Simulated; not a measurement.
# Monolayer ZnSe (honeycomb type, a generated structure) with one Se vacancy in a 2 × 2 cell: simulated STM, part 2 of 3

The task: relax monolayer ZnSe (honeycomb type, a generated structure) with one Se vacancy in a 2 × 2 cell and compute the vacuum tail of its states by energy, as an STM tip samples it.

DFT PBE+D3(BJ), scalar-relativistic, plane waves, PAW. Earlier steps stand in the parts before.

### 4 Relaxing the atoms

File input.yaml:

```yaml
crystal:
  lattice:
    - [8.1239055045, -5.7e-09, 0.0]
    - [-4.0619527473, 7.0355085477, 0.0]
    - [0.0, 0.0, 20.2744184752]
  atoms:
    - { symbol: Zn, position: [0.1666666667, 0.3333333333, 0.5067676041], spin: 0.5 }
    - { symbol: Zn, position: [0.1666666667, 0.8333333333, 0.5067676041], spin: 0.5 }
    - { symbol: Zn, position: [0.6666666667, 0.3333333333, 0.5067676041], spin: 0.5 }
    - { symbol: Zn, position: [0.6666666667, 0.8333333333, 0.5067676041] }
    - { symbol: Se, position: [0.3333333333, 0.6666666667, 0.4932323959] }
    - { symbol: Se, position: [0.8333333333, 0.1666666667, 0.4932323959] }
    - { symbol: Se, position: [0.8333333333, 0.6666666667, 0.4932323959] }
basis:
  ecutwfc: 420.0
  fft_grid_basis: typed
kpoints:
  mp_grid: { grid: [6, 6, 1] }
hamiltonian:
  xc: pbe
  dispersion: d3bj
  pseudopotentials: { kind: paw }
scf:
  occupations: { method: gaussian, width: 0.05 }
output:
  forces: true
  eigenvalues: true
  populations: true
efield:
  axis: 3
  dipole_correction: true
  ramp_width: 0.04
magnetization:
  spin_polarized: true
relax:
  adjacent_minimum: "off"
  f_tol: 0.04
  max_steps: 40
```

Command:

```
> dft run input.yaml --threads 4 --pin off --max-ram 8847MiB --backend cpu --events-out ev --progress --plain --runs-dir out
```

What it wrote:

```text
Warning: RAYON_NUM_THREADS=4 ignored (pool sized by the plan → 4); use --threads N
Engine: dft, x86_64-unknown-linux-gnu
Pseudopotentials: kind: paw
Pseudopotential: Zn, paw, valence charge 12, recommended cutoff 420 eV (normal), Zn.paw
Pseudopotential: Se, paw, valence charge 16, recommended cutoff 420 eV (normal), Se.paw
Functional definition: PBE
  parameter kappa = 0.804
  parameter beta = 0.06672455060314922
  exchange = pbe_x(kappa = kappa, mu = beta*pi^2/3)
  correlation = pbe_c(beta = beta)
Crystal: 7 atoms, lattice volume = 1158.801 Å³
Basis set: ecut = 420 eV, 22657 PW (Γ), exchange–correlation on 120×120×288 points (8 copies of the dense FFT grid, shifted against one another)
Bands: 59, of which v1, the nominal top of the filled ones, is band 48 counted from 1 (47 counted from 0)
Symmetry: 6 space group operations
k-points: 7 of 36 (time reversal used)
Non-local potential: Zn, projectors of the file, l = 0: 2, l = 1: 2, l = 2: 3, l = 3: 1
Non-local potential: Se, projectors of the file, l = 0: 2, l = 1: 2, l = 2: 3, l = 3: 1
PAW form: soft (Blöchl's): semilocal exchange-correlation on the pseudo side does not see the compensation charge
PAW one-centre angular grid: Zn, 590 points (default); XC on 64 Gauss nodes
PAW one-centre angular grid: Se, 590 points (default); XC on 64 Gauss nodes
Initial density: superposition of atomic densities (neutral atoms: chi_scale 0, normalization atom)
Starting moments: Σ|m| = 1.5 μB on 3 of 7 sites
Initial wavefunctions: pseudopotential atomic-orbital guess
Functional: x = pbe(κ = 0.804, μ = 0.2195149727645171), c = pbe(β = 0.06672455060314922)
SCF iter   1: F=—  HF=-29685.776069 eV  |F-HF|=—  |Δ(HF+E_count)|=         —  Δρ=1.50e-2 (↑1.50e-2 ↓1.12e-2)  dr2=4.71e0  dr2_m=1.36e0  M=0.111 μB ∫|m|=0.138 μB  β_m=0.30  ethr=3.10e-3  p=0.000 e·Å  D=2.16e-7 V/Å  ΔV_dip=-0.00 eV  dr2_dipole=3.52e-2  V_vac-E_F(+/−)=4.03/4.03 eV  ⟨swp⟩=9.4  Hψ=3904  notcnv=0  defer=2
efield: sawtooth ramp at fractional position 0.9800 (placed from the atoms, in the widest stretch of the axis that holds none; the zero of the levels goes with the place), width 0.0400; the density the first Hamiltonian is built on has a dipole p = 0.000 e·Å; the dipole correction subtracts the counter field D = 2.16e-7 V/Å, which shifts the + side's vacuum level by -0.00 eV against the − side's; the planar-averaged density in the ramp window peaks in size at 7.2e-6 e/Å³
preconditioner: auto → LDOS  [metal: Δε(μ)=0.002 eV  Ē_g=9.399 eV  σ=0.050 eV  W_gap=0.02  n_scr=112 (ndim 8)  ℏωp=8.9 eV  f_vac=0.783  D(μ)=2.11/eV (n_scr^D=2)]
spin=Collinear: LDOS preconditioning applied to the charge; magnetization (m = ρ↑ − ρ↓) channel mixes plain (no charge-response kernel on spin).
SCF iter   2: F=—  HF=-29684.838798 eV  |F-HF|=—  |Δ(HF+E_count)|=   9.37e-1  Δρ=9.15e-3 (↑8.97e-3 ↓9.15e-3)  dr2=1.52e0  dr2_m=6.93e-1  M=0.106 μB ∫|m|=0.123 μB  β_m=0.30  ethr=3.10e-3  p=0.088 e·Å  D=1.38e-2 V/Å  ΔV_dip=-0.28 eV  dr2_dipole=4.61e-3  V_vac-E_F(+/−)=3.87/4.15 eV  ⟨swp⟩=2.9  Hψ=1486  notcnv=0  defer=84  κ⁻¹=1.0e0(r=1)
SCF iter   3: F=—  HF=-29684.483258 eV  |F-HF|=—  |Δ(HF+E_count)|=   3.56e-1  Δρ=6.28e-3 (↑5.70e-3 ↓6.28e-3)  dr2=2.27e-1  dr2_m=3.52e-1  M=0.093 μB ∫|m|=0.105 μB  β_m=0.30  ethr=1.58e-3  p=0.131 e·Å  D=2.05e-2 V/Å  ΔV_dip=-0.42 eV  dr2_dipole=1.09e-4  V_vac-E_F(+/−)=3.77/4.18 eV  ⟨swp⟩=2.4  Hψ=1163  notcnv=0  defer=86  κ⁻¹=8.3e-2(r=2)
SCF iter   4: F=—  HF=-29684.455043 eV  |F-HF|=—  |Δ(HF+E_count)|=   2.82e-2  Δρ=4.39e-3 (↑3.93e-3 ↓4.39e-3)  dr2=2.76e-2  dr2_m=1.79e-1  M=0.080 μB ∫|m|=0.089 μB  β_m=0.30  ethr=2.37e-4  p=0.137 e·Å  D=2.14e-2 V/Å  ΔV_dip=-0.43 eV  dr2_dipole=2.40e-5  V_vac-E_F(+/−)=3.79/4.22 eV  ⟨swp⟩=3.0  Hψ=1071  notcnv=0  defer=86  κ⁻¹=6.5e-3(r=3)
SCF iter   5: F=—  HF=-29684.463888 eV  |F-HF|=—  |Δ(HF+E_count)|=   8.84e-3  Δρ=3.05e-3 (↑2.82e-3 ↓3.05e-3)  dr2=3.26e-3  dr2_m=9.07e-2  M=0.069 μB ∫|m|=0.075 μB  β_m=0.30  ethr=2.88e-5  p=0.138 e·Å  D=2.16e-2 V/Å  ΔV_dip=-0.44 eV  dr2_dipole=4.15e-5  V_vac-E_F(+/−)=3.84/4.28 eV  ⟨swp⟩=2.6  Hψ=1284  notcnv=0  defer=80  κ⁻¹=8.2e-4(r=4)
SCF iter   6: F=—  HF=-29684.469893 eV  |F-HF|=—  |Δ(HF+E_count)|=   6.01e-3  Δρ=2.14e-3 (↑2.03e-3 ↓2.14e-3)  dr2=6.86e-4  dr2_m=4.59e-2  M=0.059 μB ∫|m|=0.064 μB  β_m=0.30  ethr=3.40e-6  p=0.144 e·Å  D=2.25e-2 V/Å  ΔV_dip=-0.46 eV  dr2_dipole=8.07e-7  V_vac-E_F(+/−)=3.85/4.31 eV  ⟨swp⟩=2.3  Hψ=1060  notcnv=0  defer=80  κ⁻¹=8.8e-5(r=5)
SCF iter   7: F=—  HF=-29684.472888 eV  |F-HF|=—  |Δ(HF+E_count)|=   2.99e-3  Δρ=1.49e-3 (↑1.47e-3 ↓1.49e-3)  dr2=1.62e-4  dr2_m=2.33e-2  M=0.051 μB ∫|m|=0.055 μB  β_m=0.38  ethr=7.14e-7  p=0.143 e·Å  D=2.23e-2 V/Å  ΔV_dip=-0.45 eV  dr2_dipole=4.64e-8  V_vac-E_F(+/−)=3.86/4.31 eV  ⟨swp⟩=2.9  Hψ=1199  notcnv=0  defer=80
Mixer restart at iter 7: flushing history
spin-set hold released at iteration 7 (site moments contracting): the magnetisation degrees of freedom join the quasi-Newton model from the next iteration; the mixer history was flushed
SCF iter   8: F=—  HF=-29684.474206 eV  |F-HF|=—  |Δ(HF+E_count)|=   1.32e-3  Δρ=9.45e-4 (↑9.22e-4 ↓9.45e-4)  dr2=1.06e-4  dr2_m=9.24e-3  M=0.043 μB ∫|m|=0.046 μB  β_m=0.86  ethr=1.69e-7  p=0.143 e·Å  D=2.23e-2 V/Å  ΔV_dip=-0.45 eV  dr2_dipole=3.57e-8  V_vac-E_F(+/−)=3.86/4.31 eV  ⟨swp⟩=2.0  Hψ=981  notcnv=0  defer=80  κ⁻¹=1.0e0(r=1)
density mixer auto → broyden: no gap read (density of states about μ 0.22 of a free-electron gas's, 112 screened modes)
SCF iter   9: F=—  HF=-29684.475510 eV  |F-HF|=—  |Δ(HF+E_count)|=   1.30e-3  Δρ=3.56e-5 (↑3.56e-5 ↓2.32e-5)  dr2=3.05e-5  dr2_m=5.38e-6  M=0.021 μB ∫|m|=0.022 μB  β_m=0.87  ethr=1.10e-7  p=0.142 e·Å  D=2.23e-2 V/Å  ΔV_dip=-0.45 eV  dr2_dipole=6.68e-9  V_vac-E_F(+/−)=3.86/4.31 eV  ⟨swp⟩=2.0  Hψ=1192  notcnv=0  defer=80  κ⁻¹=1.4e-4(r=2)
SCF iter  10: F=—  HF=-29684.475742 eV  |F-HF|=—  |Δ(HF+E_count)|=   2.32e-4  Δρ=1.45e-5 (↑1.24e-5 ↓1.45e-5)  dr2=1.11e-5  dr2_m=5.01e-7  M=0.006 μB ∫|m|=0.007 μB  β_m=0.62  ethr=3.17e-8  p=0.142 e·Å  D=2.22e-2 V/Å  ΔV_dip=-0.45 eV  dr2_dipole=5.04e-9  V_vac-E_F(+/−)=3.86/4.31 eV  ⟨swp⟩=14.6  Hψ=3615  notcnv=0  κ⁻¹=5.9e-5(r=3)
SCF iter  11: F=—  HF=-29684.475760 eV  |F-HF|=—  |Δ(HF+E_count)|=   1.79e-5  Δρ=1.19e-5 (↑8.03e-6 ↓1.19e-5)  dr2=1.74e-6  dr2_m=9.17e-7  M=-0.004 μB ∫|m|=0.005 μB  β_m=0.97  ethr=1.16e-8  p=0.142 e·Å  D=2.22e-2 V/Å  ΔV_dip=-0.45 eV  dr2_dipole=1.45e-9  V_vac-E_F(+/−)=3.86/4.32 eV  ⟨swp⟩=8.8  Hψ=2753  notcnv=0  κ⁻¹=2.7e-5(r=4)
SCF iter  12: F=—  HF=-29684.475770 eV  |F-HF|=—  |Δ(HF+E_count)|=   1.01e-5  Δρ=3.15e-6 (↑3.09e-6 ↓3.15e-6)  dr2=1.78e-7  dr2_m=8.83e-8  M=-0.003 μB ∫|m|=0.003 μB  β_m=1.20  ethr=1.81e-9  p=0.142 e·Å  D=2.22e-2 V/Å  ΔV_dip=-0.45 eV  dr2_dipole=1.30e-10  V_vac-E_F(+/−)=3.86/4.32 eV  ⟨swp⟩=7.8  Hψ=2648  notcnv=0  κ⁻¹=1.5e-6(r=5)
SCF iter  13: F=-29684.475773 eV  HF=-29684.475773 eV  |F-HF|=4.75e-7  |Δ(HF+E_count)|=   2.78e-6  Δρ=1.55e-6 (↑1.55e-6 ↓1.36e-6)  dr2=4.60e-8  dr2_m=1.77e-8  M=-0.001 μB ∫|m|=0.001 μB  ethr=1.85e-10  p=0.142 e·Å  D=2.22e-2 V/Å  ΔV_dip=-0.45 eV  dr2_dipole=1.24e-10  V_vac-E_F(+/−)=3.86/4.32 eV  ⟨swp⟩=6.6  Hψ=2077  notcnv=0
WARN: the starting moments were not kept: the SCF closed with an absolute magnetisation of 1.2e-3 μB, where they sum to 1.5 μB in size (3 sites). That is at most 0.1 of that sum. Measured as dr2_m measures the in/out step, that magnetisation stands 6.3e-8 eV from none, at or under the dr2_threshold of 4.0e-5 eV: it is no larger than a step whose dr2_m would equal this threshold. The system may hold no moment; this SCF shows only that its start led to no more than that. To try another start: raise the starting moments (crystal.atoms[].spin, magnetization.per_species, magnetization.initial_magnetization, or on a non-collinear deck that types none of these the spinor_matrix: blocks that start its atoms; where the total moment is fixed, keep their sum and leave initial_magnetization as it is; typed ones take the place of any that the run laid by itself, positive ones on a crystal's lanthanoids without a Hubbard term where scf.initial_density.shell_occupations: [] is typed) or, if the notice of its spin-set hold's release reads "site moments contracting" or "site moments show no strong build", lengthen the hold (scf.mixing.spin_hold: { on: { confirm: 4 } }). Each may lead to a state that holds a moment. A second SCF, from the converged charge density, with the starting moments and any scf.initial_density.shell_occupations laid on it anew, would have followed, and was not run: the deck does not ask for one (magnetization.retry_lost_moments is false, the default). To let it run, set magnetization.retry_lost_moments: true and run the deck again, where that key's refused combinations let it; where memory then withholds it, that run's warning says so.
SCF 1 converged in 13 iterations: F = -29684.475773 eV  dr2 = 4.60e-8
relax step   1: F+E_penalty+E_count = -29684.47577320 eV  Δ(F+E_penalty+E_count) = +0.000e0 eV  max|allowed force component| = 5.784e-1 eV/Å  Δτ_max = 0.0000 Å  (13 SCF iters, dr2 threshold 4.00e-5 eV, accepted)
[... 18 lines left out ...]
relax step   2: F+E_penalty+E_count = -29684.60171959 eV  Δ(F+E_penalty+E_count) = -1.259e-1 eV  max|allowed force component| = 3.119e-1 eV/Å  Δτ_max = 0.0975 Å  (7 SCF iters, dr2 threshold 2.09e-5 eV, accepted)
[... 17 lines left out ...]
relax step   3: F+E_penalty+E_count = -29684.65962021 eV  Δ(F+E_penalty+E_count) = -5.790e-2 eV  max|allowed force component| = 2.992e-2 eV/Å  Δτ_max = 0.1263 Å  (9 SCF iters, dr2 threshold 6.08e-6 eV, accepted)
[... 11 lines left out ...]
relax step   4: F+E_penalty+E_count = -29684.65962021 eV  Δ(F+E_penalty+E_count) = -2.303e-9 eV  max|allowed force component| = 2.992e-2 eV/Å  Δτ_max = 0.0000 Å  (3 SCF iters, accepted)
SCF converged after 3 iterations
Stability not checked: this state was not tested for a lower state beside it, because the mixer in use, unlike msr1, does not test its closes by its own steps (another_mixer; see scf.mixing.algorithm and scf.lower_state_search)
Magnetization: 0.0000 μB (48.0000 up, 48.0000 down)
Absolute magnetization: 0.0000 μB (∫|ρ↑−ρ↓|, with the PAW one-centre terms)
Spin contamination: 0.0000 ħ² per cell (⟨S²⟩ above its minimum at these occupations)
Per-site moments (μB) at R_I (Å): [(-4.0936012855671076e-7, 1.0147029755415282), (-4.0936012863240803e-7, 1.0147029755415282), (-4.0936012854665325e-7, 1.014702975541529), (-1.0102584384703154e-7, 0.9793655517134855), (1.072936602908354e-6, 0.9793655517134855), (1.072936602775449e-6, 0.9793655517134857), (1.0729366028947124e-6, 0.9793655517134857)]
Free energy (F): -29684.659620 eV
Harris-Foulkes:  -29684.659620 eV  (|F-HF|=8.29e-10)
Internal energy: -29684.659620 eV  (E = F + TS)
E sigma→0 (E₀):  -29684.659620 eV
Entropy (-TS):   -0.000001 eV (-0.000 meV/atom)
Fermi energy:    -3.174902 eV
Dipole field:    D = 0.014049 V/Å  (p = 0.089970 e·Å, saw-weighted, corrected)
Work function:   Φ+ = 4.6824 eV   Φ− = 4.9672 eV
Levels:          The Fermi level and band energies are counted from a zero that moves with the ramp; work functions are not
--- Per-component energies (eV) ---
  E_band       = -2119.588677
  E_kinetic    = 869.678212
  E_local      = -56646.448391  (includes V_loc(G=0)·N_el)
  E_nonlocal   = 670.875639
  E_hartree    = 27206.136097
  E_xc         = -852.566473
  E_vxc        = -489.904361  (∫ρ·V_xc dr)
  E_paw        = -13048.253275  (= ΣΔE_a)
  E_vpaw       = -936.049207  (= ΣTr[D̂ρ^β])
  E_aug_tail   = -0.003189  (compensation charges beyond the density's cutoff)
  E_efield     = 0.000632  (sawtooth field / dipole correction)
  E_vefield    = -0.008782  (∫n·V_field dr)
  E_ewald      = 12116.719368
  E_disp       = -0.798240  (pairwise vdW)
  E_smearing   = -0.000001  (= −TS)
  E_closure    = -0.000000  (closes the sum)
  Σ components = -29684.659620   (vs F -29684.659620, Δ=0.00e0)
--- Forces (eV/Å), atoms counted from 1 ---
  atom   1  Zn    -0.02590821     0.01495811    -0.02748768
  atom   2  Zn    -0.00000000    -0.02991622    -0.02748768
  atom   3  Zn     0.02590821     0.01495811    -0.02748768
  atom   4  Zn     0.00000000     0.00000000     0.00722622
  atom   5  Se     0.01912043     0.01103919     0.02507968
  atom   6  Se    -0.00000000    -0.02207837     0.02507968
  atom   7  Se    -0.01912043     0.01103919     0.02507968
  max |Σ_I F_I| component: 2.20e-6 eV/Å
--- Band table (eV; the first three rows and the last of 14) ---
  k-point 0 ↑: bands = ["-50.4122", "-50.4120", "-50.4120", "-50.4049", "-50.4049", "-50.4047", "-50.3132", "-50.3132", "-50.3132", "-50.2627", "-50.2627", "-50.2627", "-50.2483", "-50.2481", "-50.2481", "-16.0224", "-15.5858", "-15.5858", "-10.2843", "-10.2843", "-10.1903", "-10.1835", "-10.1165", "-10.1165", "-10.0694", "-10.0694", "-10.0600", "-10.0199", "-10.0114", "-10.0096", "-10.0096", "-9.9722", "-9.9722", "-9.9060", "-9.8798", "-9.8798", "-9.7814", "-9.7814", "-8.0759", "-7.7112", "-7.7112", "-5.4237", "-5.2925", "-5.0536", "-4.5759", "-4.5759", "-4.2699", "-4.2699", "-1.0963", "-1.0963", "-1.0511", "-0.1240", "0.3802", "0.3802", "0.6667", "0.7746", "0.7746", "1.1436", "1.8038"]
[... 3 lines left out ...]
--- Relaxed structure (4 steps of the walk, 4 accepted, 0 SCFs on fresh bases) ---
  F+E_penalty+E_count = -29684.65962021 eV   max|allowed force component| = 2.992e-2 eV/Å
  atoms:
    - { symbol: Zn, position: [0.18246287073022746, 0.3175371292697726, 0.505521744283126] }
    - { symbol: Zn, position: [0.18246287073022752, 0.8649257414604552, 0.505521744283126] }
    - { symbol: Zn, position: [0.635074258539545, 0.3175371292697726, 0.505521744283126] }
    - { symbol: Zn, position: [0.6666666666666667, 0.8333333333333335, 0.5016875315773291] }
    - { symbol: Se, position: [0.3295788429641243, 0.6647894214820623, 0.49617161322443115] }
    - { symbol: Se, position: [0.835210578517938, 0.17042115703587582, 0.49617161322443115] }
    - { symbol: Se, position: [0.8352105785179379, 0.6647894214820623, 0.49617161322443115] }
--- Löwdin populations: 7 sites ---
  site symbol       q [e]    m [muB]
     0     Zn     11.0986    -0.0000
     1     Zn     11.0986    -0.0000
     2     Zn     11.0986    -0.0000
     3     Zn     10.7699    -0.0000
     4     Se     17.0471     0.0000
     5     Se     17.0471     0.0000
     6     Se     17.0471     0.0000
  spilling = 0.008259 (of n_electrons = 96.000000)
```

It took 36 s on 4 threads of AMD EPYC 9R45 (Zen 5), shared host; peak memory 2.3 GiB.

Step by step:

| step | energy from step 1 (eV/cell) | largest force component (eV/Å) |
| --- | --- | --- |
| 1 | 0.0000 | 0.5784 |
| 2 | -0.1259 | 0.3119 |
| 3 | -0.1838 | 0.0299 |
| 4 | -0.1838 | 0.0299 |

Step 1 is the start.

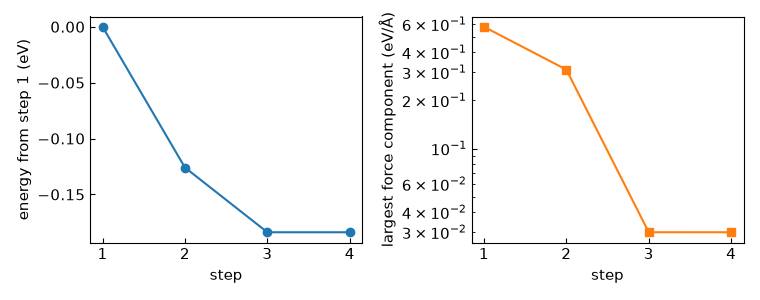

Energy and largest force along the relaxation.

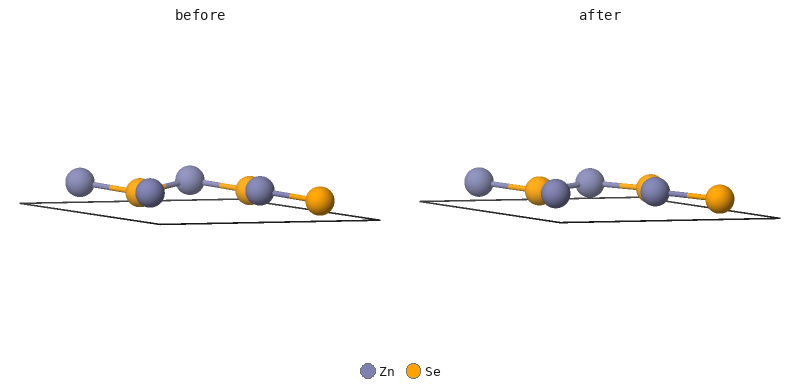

Before and after, at one scale.

Read from this run: gap on the mesh 0.30 eV (a mesh can miss band crossings, so it may be none); dipole along +c 0.090 e·Å per cell.

(Part 2 of 3 ends here.)
